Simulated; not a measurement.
# Tl2Cr: one candidate structure, part 2 of 2

Aim: relax Tl2Cr from this start, 2H molybdenite type (P6_3/mmc, No. 194), and see where it ends.

DFT PBE, scalar-relativistic, plane waves, PAW. Earlier steps stand in the parts before.

## Step 4: The relaxation

Contents of input.yaml:

```yaml
crystal:
  lattice:
    - [3.4616284863, 0.0, 0.0]
    - [-1.7308142432, 2.9978582076, 0.0]
    - [0.0, 0.0, 14.3265162397]
  atoms:
    - { symbol: Cr, position: [0.3333333333, 0.6666666667, 0.25], spin: 4.27 }
    - { symbol: Cr, position: [0.6666666667, 0.3333333333, 0.75], spin: 4.27 }
    - { symbol: Tl, position: [0.3333333333, 0.6666666667, 0.594505901] }
    - { symbol: Tl, position: [0.6666666667, 0.3333333333, 0.094505901] }
    - { symbol: Tl, position: [0.3333333333, 0.6666666667, 0.905494099] }
    - { symbol: Tl, position: [0.6666666667, 0.3333333333, 0.405494099] }
basis:
  ecutwfc: 420
kpoints:
  mp_grid: { grid: [12, 12, 4] }
hamiltonian:
  xc: pbe
scf:
  occupations: { method: gaussian, width: 0.1 }
output:
  forces: true
  stress: true
  eigenvalues: true
  populations: true
magnetization:
  spin_polarized: true
relax:
  adjacent_minimum: "off"
  f_tol: 0.01
  max_steps: 80
  cell: { stress_tol: 0.05 }
```

Run with:

```sh
$ dft run input.yaml --threads 1 --pin off --max-ram 2560MiB --backend cpu --events-out ev --progress --plain --runs-dir out
```

Output:

```text
Warning: RAYON_NUM_THREADS=1 ignored (pool sized by the plan → 1); use --threads N
Engine: dft, x86_64-unknown-linux-gnu
Pseudopotentials: kind: paw
Pseudopotential: Cr, paw, valence charge 14, recommended cutoff 420 eV (normal), Cr.paw
Pseudopotential: Tl, paw, valence charge 13, recommended cutoff 420 eV (normal), Tl.paw
Functional definition: PBE
  parameter kappa = 0.804
  parameter beta = 0.06672455060314922
  exchange = pbe_x(kappa = kappa, mu = beta*pi^2/3)
  correlation = pbe_c(beta = beta)
Crystal: 6 atoms, lattice volume = 148.673 Å³
Basis set: ecut = 420 eV, 2885 PW (Γ), exchange–correlation on 48×48×192 points (8 copies of the dense FFT grid, shifted against one another)
Bands: 54, of which v1, the nominal top of the filled ones, is band 40 counted from 1 (39 counted from 0)
Symmetry: 24 space group operations
Space group: P63/mmc (ITA 194), of the structure as read, at distance tolerance 5.3e-5 Å
Magnetic group: BNS 194.263 (UNI 1493), of the structure as read, at distance tolerance 5.3e-5 Å
k-points: 57 of 576
Non-local potential: Cr, projectors of the file, l = 0: 3, l = 1: 2, l = 2: 3, l = 3: 1
Non-local potential: Tl, projectors of the file, l = 0: 2, l = 1: 2, l = 2: 2, l = 3: 1
PAW form: soft (Blöchl's): semilocal exchange-correlation on the pseudo side does not see the compensation charge
PAW one-centre angular grid: Cr, 590 points (default); XC on 64 Gauss nodes
PAW one-centre angular grid: Tl, 590 points (default); XC on 64 Gauss nodes
Initial density: superposition of atomic densities (chi_scale 0.1, normalization cell)
Starting moments: Σ|m| = 8.54 μB on 2 of 6 sites
Initial wavefunctions: pseudopotential atomic-orbital guess
Functional: x = pbe(κ = 0.804, μ = 0.2195149727645171), c = pbe(β = 0.06672455060314922)
SCF iter   1: F=—  HF=-52528.978020 eV  |F-HF|=—  |Δ(HF+E_count)|=         —  Δρ=2.33e-2 (↑2.33e-2 ↓1.75e-2)  dr2=2.85e0  dr2_m=3.07e-2  M=8.166 μB ∫|m|=8.457 μB  β_m=0.30  ethr=3.10e-3  ⟨swp⟩=6.8  Hψ=22974  notcnv=0  defer=23
Mixer restart at iter 1: flushing history
preconditioner: auto → Kerker (q_TF=auto, 2.461 Å⁻¹)  [metal: Δε(μ)=0.003 eV  Ē_g=11.387 eV  σ=0.100 eV  W_gap=0.02  n_scr=40 (ndim 8)  ℏωp=24.4 eV  f_vac=0.000  D(μ)=3.76/eV (n_scr^D=14)]
spin=Collinear: Kerker preconditioning applied to the charge; magnetization (m = ρ↑ − ρ↓) channel mixes plain (no charge-response kernel on spin).
SCF iter   2: F=—  HF=-52528.779429 eV  |F-HF|=—  |Δ(HF+E_count)|=   1.99e-1  Δρ=1.28e-2 (↑8.95e-3 ↓1.28e-2)  dr2=8.84e-1  dr2_m=1.64e-2  M=8.253 μB ∫|m|=8.585 μB  β_m=0.43  ethr=3.10e-3  ⟨swp⟩=2.0  Hψ=8714  notcnv=0  defer=543
SCF iter   3: F=—  HF=-52528.668053 eV  |F-HF|=—  |Δ(HF+E_count)|=   1.11e-1  Δρ=6.59e-3 (↑6.02e-3 ↓6.59e-3)  dr2=1.28e-1  dr2_m=2.67e-2  M=8.304 μB ∫|m|=8.712 μB  β_m=0.69  ethr=1.11e-3  ⟨swp⟩=2.1  Hψ=8087  notcnv=0  defer=543
SCF iter   4: F=—  HF=-52528.664313 eV  |F-HF|=—  |Δ(HF+E_count)|=         —  Δρ=4.94e-3 (↑4.94e-3 ↓1.25e-3)  dr2=3.23e-2  dr2_m=1.04e-2  M=8.395 μB ∫|m|=8.886 μB  β_m=0.69  ethr=1.60e-4  ⟨swp⟩=2.8  Hψ=11604  notcnv=0  defer=547
SCF iter   5: F=—  HF=-52528.668787 eV  |F-HF|=—  |Δ(HF+E_count)|=   4.47e-3  Δρ=1.48e-3 (↑1.48e-3 ↓4.58e-4)  dr2=7.39e-3  dr2_m=6.83e-4  M=8.381 μB ∫|m|=8.878 μB  β_m=0.84  ethr=4.04e-5  ⟨swp⟩=2.0  Hψ=7548  notcnv=0  defer=547
SCF iter   6: F=—  HF=-52528.668440 eV  |F-HF|=—  |Δ(HF+E_count)|=   3.47e-4  Δρ=5.90e-4 (↑5.90e-4 ↓1.47e-4)  dr2=5.57e-4  dr2_m=1.17e-4  M=8.367 μB ∫|m|=8.868 μB  β_m=0.92  ethr=9.24e-6  ⟨swp⟩=2.0  Hψ=7033  notcnv=0  defer=547
SCF iter   7: F=—  HF=-52528.668632 eV  |F-HF|=—  |Δ(HF+E_count)|=   1.93e-4  Δρ=1.15e-4 (↑1.15e-4 ↓6.47e-5)  dr2=5.57e-5  dr2_m=1.73e-6  M=8.369 μB ∫|m|=8.871 μB  β_m=0.90  ethr=6.96e-7  ⟨swp⟩=2.0  Hψ=10503  notcnv=0  defer=547
SCF iter   8: F=—  HF=-52528.668629 eV  |F-HF|=—  |Δ(HF+E_count)|=   3.76e-6  Δρ=3.41e-5 (↑3.41e-5 ↓1.79e-5)  dr2=3.15e-6  dr2_m=5.84e-7  M=8.371 μB ∫|m|=8.874 μB  β_m=0.95  ethr=6.96e-8  ⟨swp⟩=2.6  Hψ=10191  notcnv=0  defer=547
SCF iter   9: F=—  HF=-52528.668629 eV  |F-HF|=—  |Δ(HF+E_count)|=   7.45e-7  Δρ=6.23e-6 (↑6.23e-6 ↓4.49e-6)  dr2=2.08e-7  dr2_m=9.57e-9  M=8.371 μB ∫|m|=8.874 μB  β_m=0.98  ethr=3.94e-9  ⟨swp⟩=2.0  Hψ=7164  notcnv=0  defer=547
SCF iter  10: F=—  HF=-52528.668629 eV  |F-HF|=—  |Δ(HF+E_count)|=   7.35e-8  Δρ=2.88e-6 (↑2.88e-6 ↓1.53e-6)  dr2=3.14e-8  dr2_m=3.07e-9  M=8.371 μB ∫|m|=8.874 μB  β_m=0.99  ethr=2.60e-10  ⟨swp⟩=2.0  Hψ=7477  notcnv=0  defer=547
SCF iter  11: F=-52528.668629 eV  HF=-52528.668629 eV  |F-HF|=2.32e-8  |Δ(HF+E_count)|=   5.31e-9  Δρ=2.82e-6 (↑2.82e-6 ↓5.40e-7)  dr2=2.46e-8  dr2_m=1.97e-9  M=8.371 μB ∫|m|=8.874 μB  ethr=3.92e-11  ⟨swp⟩=7.2  Hψ=22976  notcnv=0
SCF 1 converged in 11 iterations: F = -52528.668629 eV  dr2 = 2.46e-8
relax step   1: F+E_penalty+E_count = -52528.66862943 eV  Δ(F+E_penalty+E_count) = +0.000e0 eV  max|allowed force component| = 4.514e-2 eV/Å  Δτ_max = 0.0000 Å  P = +0.420 GPa  Ω = 148.673 Å³  (11 SCF iters, dr2 threshold 1.00e-7 eV, accepted)
[... 22 lines left out ...]
relax step   2: F+E_penalty+E_count = -52528.67153970 eV  Δ(F+E_penalty+E_count) = -2.910e-3 eV  max|allowed force component| = 5.827e-3 eV/Å  Δτ_max = 0.0083 Å  P = +0.010 GPa  Ω = 150.213 Å³  energy of the carried Pulay correction = -4.359e-4 eV  (11 SCF iters, dr2 threshold 6.00e-7 eV, accepted)
[... 13 lines left out ...]
relax step   3: F+E_penalty+E_count = -52528.67163464 eV  Δ(F+E_penalty+E_count) = -9.494e-5 eV  max|allowed force component| = 1.441e-3 eV/Å  Δτ_max = 0.0012 Å  P = -0.027 GPa  Ω = 150.390 Å³  energy of the carried Pulay correction = -4.858e-4 eV  (7 SCF iters, dr2 threshold 1.58e-8 eV, accepted)
[... 13 lines left out ...]
relax step   4: F+E_penalty+E_count = -52528.67171041 eV  Δ(F+E_penalty+E_count) = -7.577e-5 eV  max|allowed force component| = 9.241e-5 eV/Å  Δτ_max = 0.0005 Å  P = -0.002 GPa  Ω = 150.295 Å³  energy of the carried Pulay correction = -4.591e-4 eV  (8 SCF iters, dr2 threshold 1.18e-8 eV, accepted)
[... 13 lines left out ...]
relax step   5: F+E_penalty+E_count = -52528.67218204 eV  Δ(F+E_penalty+E_count) = -4.716e-4 eV  max|allowed force component| = 9.118e-5 eV/Å  Δτ_max = 0.0000 Å  P = -0.001 GPa  Ω = 150.295 Å³  stress off target by 4.52e-3 GPa  SCF on the basis re-selected at this cell (its energy is not comparable with the rows above)  (8 SCF iters)
basis re-selected at this cell: Δ(F+E_penalty+E_count) = -4.716e-4 eV, ΔP = +0.001 GPa vs the last step (what re-selecting the basis moved, of the pressure what is left beyond the Pulay correction that the steps carried, after the strain that the cell walked since its last selection, with what the two solves' SCF thresholds leave and, on support functions, any second-order correction that the steps lacked; it is no measure of the basis error at this ecutwfc). This SCF's stress stands 4.52e-3 GPa from its target on what of the cell is left free (relax.cell.stress_tol is 5.00e-2 GPa) and its largest allowed force component is 9.12e-5 eV/Å (relax.f_tol is 1.00e-2 eV/Å): within both
SCF converged after 8 iterations
Magnetization: 8.4091 μB (44.2046 up, 35.7954 down)
Absolute magnetization: 8.9300 μB (∫|ρ↑−ρ↓|, with the PAW one-centre terms)
Spin contamination: 0.3912 ħ² per cell (⟨S²⟩ above its minimum at these occupations)
Per-site moments (μB) at R_I (Å): [(3.9136605186496904, 1.2386512509772472), (3.9136605186496918, 1.2386512509772465), (-0.0013849076962139878, 1.2386512509772483), (-0.0013849076962135227, 1.2386512509772472), (-0.0013849076962149797, 1.2386512509772465), (-0.001384907696215016, 1.2386512509772474)]
Free energy (F): -52528.672182 eV
Harris-Foulkes:  -52528.672182 eV  (|F-HF|=3.64e-11)
Internal energy: -52528.656542 eV  (E = F + TS)
E sigma→0 (E₀):  -52528.664362 eV
Entropy (-TS):   -0.015640 eV (-2.607 meV/atom)
Fermi energy:    10.794346 eV
--- Per-component energies (eV) ---
  E_band       = -455.443036
  E_kinetic    = 2020.156582
  E_local      = -7089.357152  (includes V_loc(G=0)·N_el)
  E_nonlocal   = 1441.473910
  E_hartree    = 2841.512255
  E_xc         = -1195.415461
  E_vxc        = -916.182323  (∫ρ·V_xc dr)
  E_paw        = -43063.132904  (= ΣΔE_a)
  E_vpaw       = -1594.559899  (= ΣTr[D̂ρ^β])
  E_aug_tail   = 0.000878  (compensation charges beyond the density's cutoff)
  E_ewald      = -7483.894651
  E_smearing   = -0.015640  (= −TS)
  E_closure    = 0.000000  (closes the sum)
  Σ components = -52528.672182   (vs F -52528.672182, Δ=0.00e0)
--- Forces (eV/Å), atoms counted from 1 ---
  atom   1  Cr     0.00000000    -0.00000000     0.00000000
  atom   2  Cr    -0.00000000     0.00000000     0.00000000
  atom   3  Tl     0.00000000     0.00000000     0.00009118
  atom   4  Tl     0.00000000    -0.00000000     0.00009118
  atom   5  Tl     0.00000000     0.00000000    -0.00009118
  atom   6  Tl     0.00000000    -0.00000000    -0.00009118
  max |Σ_I F_I| component: 1.91e-17 eV/Å
--- Stress (GPa, compression-positive) ---
        0.001274      -0.000000       0.000000
       -0.000000       0.001274       0.000000
        0.000000       0.000000      -0.004524
  P = ⅓ Tr σ = -0.0007 GPa (-0.007 kbar)
--- Band table (eV; the first three rows and the last of 114) ---
  k-point 0 ↑: bands = ["-61.7668", "-61.7668", "-33.1993", "-33.1993", "-33.1342", "-33.1342", "-33.1342", "-33.1342", "-0.9539", "-0.9251", "-0.8100", "-0.7961", "-0.7961", "-0.7888", "-0.7888", "-0.7684", "-0.7674", "-0.7674", "-0.7649", "-0.7649", "-0.5892", "-0.5892", "-0.5880", "-0.5880", "-0.3998", "-0.3998", "-0.3898", "-0.3898", "1.0293", "1.4399", "2.4899", "3.6867", "6.2011", "8.3517", "9.2599", "9.2863", "9.4973", "9.4973", "9.5042", "9.5042", "9.8565", "9.8565", "9.8572", "9.8572", "11.0802", "14.7597", "16.7958", "18.7596", "18.7596", "19.0948", "19.0948", "19.7284", "19.7284", "20.2633"]
[... 3 lines left out ...]
--- Relaxed structure (4 steps of the walk, 4 accepted, 1 SCFs on fresh bases) ---
  F+E_penalty+E_count = -52528.67218204 eV   max|allowed force component| = 9.118e-5 eV/Å   (the final SCF, on the basis selected at the relaxed cell)
  cell:  # Å, volume = 150.2949 Å³
    - [3.4855190567641623, 2.9066840415205196e-11, 0.0]
    - [-1.7427595284072535, 3.0185480485180056, 0.0]
    - [0.0, 0.0, 14.284949029174516]
  atoms:
    - { symbol: Cr, position: [0.3333333333333333, 0.6666666666666667, 0.24999999999999997] }
    - { symbol: Cr, position: [0.6666666666666667, 0.3333333333333333, 0.75] }
    - { symbol: Tl, position: [0.3333333333333333, 0.6666666666666667, 0.5939820896055906] }
    - { symbol: Tl, position: [0.6666666666666667, 0.3333333333333333, 0.09398208960559072] }
    - { symbol: Tl, position: [0.3333333333333333, 0.6666666666666667, 0.9060179103944092] }
    - { symbol: Tl, position: [0.6666666666666667, 0.3333333333333333, 0.40601791039440926] }
--- Löwdin populations: 6 sites ---
  site symbol       q [e]    m [muB]
     0     Cr     13.4268     4.2857
     1     Cr     13.4268     4.2857
     2     Tl     13.2355    -0.0505
     3     Tl     13.2355    -0.0505
     4     Tl     13.2355    -0.0505
     5     Tl     13.2355    -0.0505
  spilling = 0.002553 (of n_electrons = 80.000000)
```

Wall time 4.1 min (1 thread of Intel Xeon 6975P-C (Granite Rapids), shared host); peak memory 0.9 GiB.

Relaxation path:

| step | energy from step 1 (eV/cell) | largest force component (eV/Å) | pressure (GPa) | volume (Å³) |
| --- | --- | --- | --- | --- |
| 1 | 0.0000 | 0.0451 | 0.42 | 148.67 |
| 2 | -0.0029 | 0.0058 | 0.01 | 150.21 |
| 3 | -0.0030 | 0.0014 | -0.03 | 150.39 |
| 4 | -0.0031 | 0.0001 | 0.00 | 150.29 |
| 5 | -0.0036 | 0.0001 | 0.00 | 150.29 |

Step 1 is the start. Step 5 repeats the geometry before it on a plane-wave basis chosen anew for that cell, so its energy need not be comparable with the rows above.

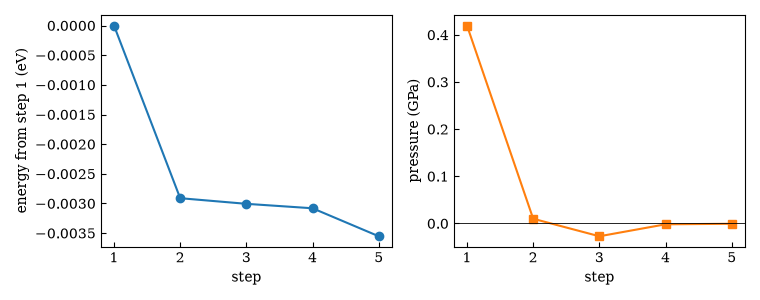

Energy and pressure along the relaxation.

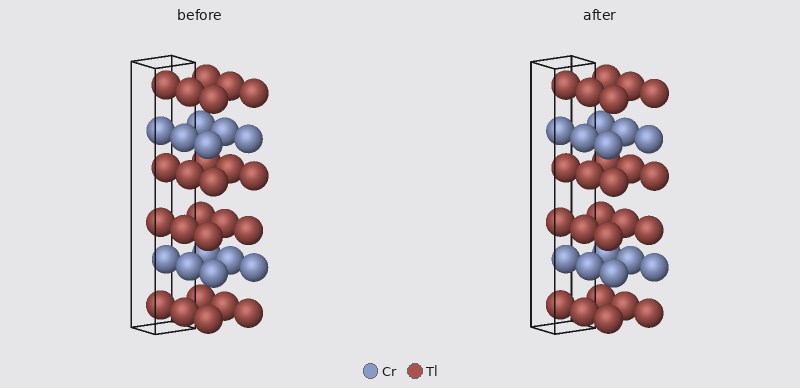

Before and after, at one scale. The change is too small to see at this scale.

|  | before | after | change |
| --- | --- | --- | --- |
| a (Å) | 3.462 | 3.486 | +0.7 % |
| b (Å) | 3.462 | 3.486 | +0.7 % |
| c (Å) | 14.327 | 14.285 | -0.3 % |
| volume (Å³/atom) | 24.78 | 25.05 | +1.1 % |
| shortest distance (Å) | 2.993 | 3.003 | +0.3 % |
| space group (0.01 Å) | P6_3/mmc | P6_3/mmc | same |

The run keeps the 24 symmetry operations of the start, so it could not have lowered the symmetry.

Site by site:

```csv
atom,moment in the atom's sphere (μB),Löwdin electrons
Cr1,3.91,13.43
Cr2,3.91,13.43
Tl3,0.00,13.24
Tl4,0.00,13.24
Tl5,0.00,13.24
Tl6,0.00,13.24
```

The Löwdin counts miss 0.20 of the 80 electrons, which the atomic orbitals do not span, so they are no charges.

## Step 5: Results

The summary covers parts 1 to 2. Changes of volume or cell count from the first structure of part 1.

Formation energies count from the elements, computed with the same settings in runs not shown here.

| quantity | value |
| --- | --- |
| cell | a = 3.486 Å, b = 3.486 Å, c = 14.285 Å, α = 90.00°, β = 90.00°, γ = 120.00° |
| space group | P6_3/mmc (No. 194) |
| volume | 25.05 Å³/atom |
| gap on the mesh | none (metal) |
| formation energy from the elements | +0.573 eV/atom |
| largest moment | 3.91 μB |

In words: The space group stayed P6_3/mmc, and from the first guess the volume went from 21.89 to 25.05 Å³/atom. The formation energy of +0.57 eV/atom is positive, so the elements lie lower than this structure; another structure of the compound can lie lower. Spin-orbit coupling is left out for Tl.
